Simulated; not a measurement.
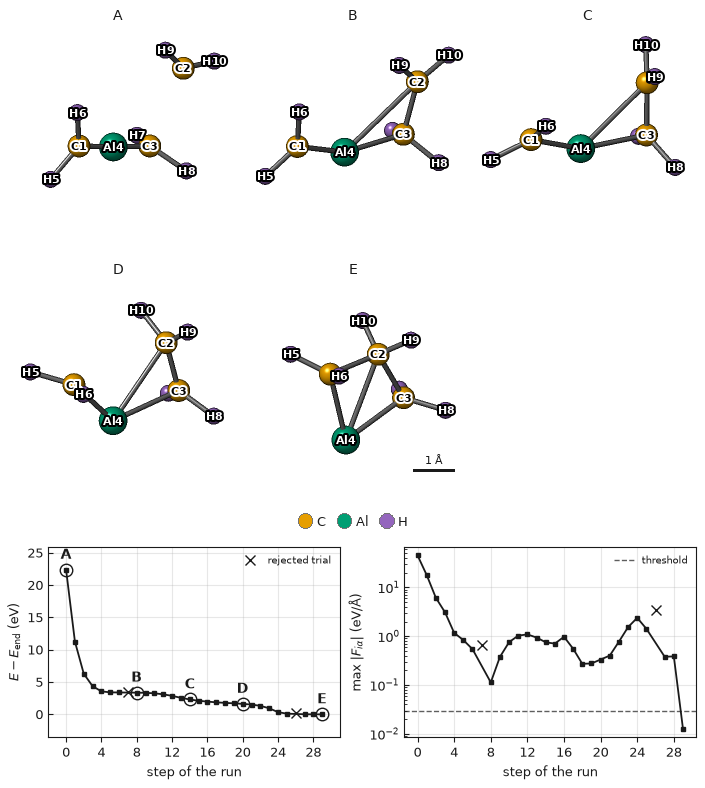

Frames of a relaxation of C3H6Al (charge +1), marked on the history of the run. A ball-and-stick model, seen from a free direction.



These are results of RKS PBE-D4/def2-SVP, not measurements.

Input
```yaml
crystal:
  periodic: [false, false, false]
  atoms:
    - {symbol: C, position_ang: [-1.812022, -0.493787, -0.095706]}
    - {symbol: C, position_ang: [1.147396, 1.325380, -0.046916]}
    - {symbol: C, position_ang: [0.776015, -0.811402, 0.149604]}
    - {symbol: Al, position_ang: [-0.547166, -0.676358, 0.027084]}
    - {symbol: H, position_ang: [-2.484923, -1.348739, -0.059979]}
    - {symbol: H, position_ang: [-2.239818, 0.495621, -0.235760]}
    - {symbol: H, position_ang: [1.361290, -1.171319, -0.700678]}
    - {symbol: H, position_ang: [1.210884, -0.975984, 1.138981]}
    - {symbol: H, position_ang: [0.292229, 1.937023, -0.181760]}
    - {symbol: H, position_ang: [2.202052, 1.396946, 0.031696]}
basis:
  gaussian: {orbitals: def2-SVP}
total_charge: 1
hamiltonian: {xc: pbe, dispersion: d4}
relax: {f_tol: 0.03, max_steps: 250}
```

Command:
```bash
dft run in.yaml --threads 2 --pin off --events-out ev --progress --plain --max-ram 4352MiB
```

### Describe the path.

The atom that moves furthest after the best rigid fit is H10 (2.17 Å). Largest moves by element: H 2.17 Å, C 1.29 Å, Al 0.99 Å. Among the contacts that change: C1–C2 3.474 → 1.572 Å, C1–Al4 1.284 → 1.961 Å, C3–Al4 1.336 → 1.961 Å, C2–C3 2.178 → 1.572 Å. New bonds form, among them: C1–C2 (3.47 → 1.57 Å), C2–C3 (2.18 → 1.57 Å). Among the angles between lasting bonds that change: C1–Al4–C3 177.6° → 85.9°, H9–C2–H10 140.6° → 110.9°, H5–C1–H6 118.4° → 110.1°. The energy falls by 22.361 eV in 27 accepted moves (29 points after the start). The largest force component goes from 45 to 0.013 eV/Å. The line search rejected the trial steps at points 7, 26 of the run, counted from 0. The run took 55 s on 2 threads of Arm Neoverse V2, on a shared host. From step 0 to 8: H5 moves most (0.74 Å), energy −19.006 eV. From step 8 to 14: H10 moves most (0.99 Å), energy −1.052 eV. From step 14 to 20: H5 moves most (1.06 Å), energy −0.685 eV. From step 20 to 29: H5 moves most (0.82 Å), energy −1.619 eV.
